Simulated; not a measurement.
# Layer-resolved density of states of six layers of 2H-WSTe

The density of states of six layers of 2H-WSTe, projected onto the atoms of each layer (PBE-D3(BJ), 18 × 18 k-points in the plane). Symbols along the top name the layers, the dashed line is the Fermi level. The brightest or darkest 1 % of values share one colour.

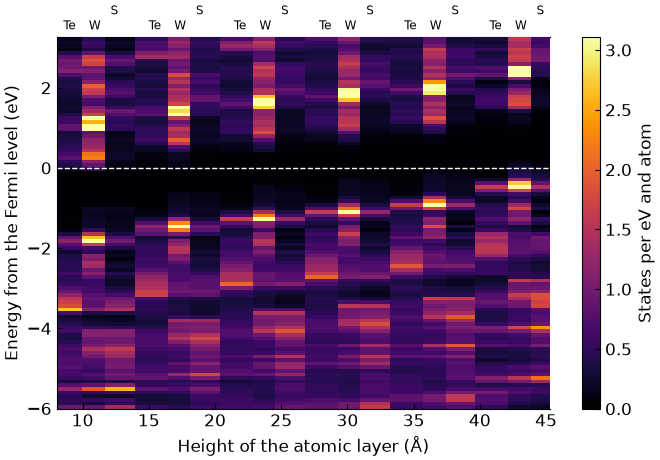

Within 1 eV of the Fermi level the W layer at 10.9 Å has the most states, 0.77 per eV and atom, and several layers, among them the S one at 25.3 Å, the fewest, 0.08. Only some of the empty bands were computed, so the map stops below the last of them and may lack states near its top. Spin–orbit coupling is left out. The sheet is a model: the run doesn't tell whether it can be made.

Run time: 5.4 min on 4 threads of Arm Neoverse V1, shared host (SCF, bands and DOS, PBE-D3(BJ), TeWS, 18 atoms, k-mesh 18×18×1, cutoff 420 eV).
